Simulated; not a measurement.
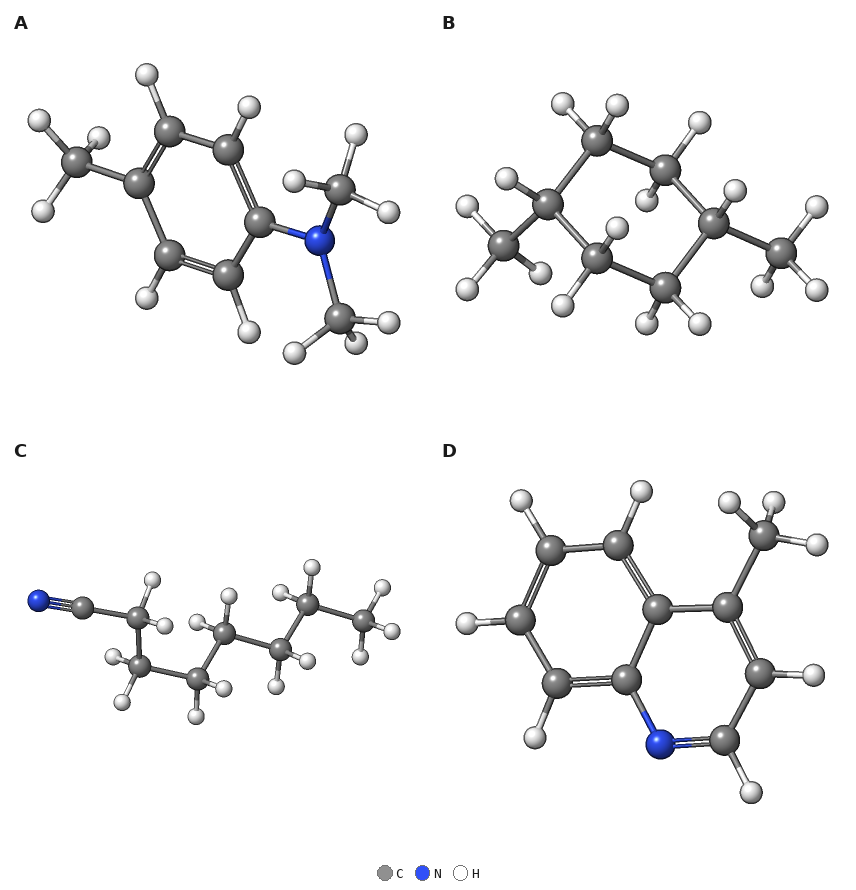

Figure made from data computed with an electronic-structure code.

Which panel belongs to which SMILES?
(1) Cc1ccnc2ccccc12
(2) C[C@H]1CC[C@@H](C)CC1
(3) Cc1ccc(N(C)C)cc1
(4) CCCCCCCC#N

Answer. A is (3), B is (2), C is (4), D is (1).

Time and hardware: 4 timed runs behind this took 15 to 52 s of wall time each, on one NVIDIA H100 GPU, with 4 to 5 threads of AMD EPYC 7R13. Shared hosts and GPUs; development build.
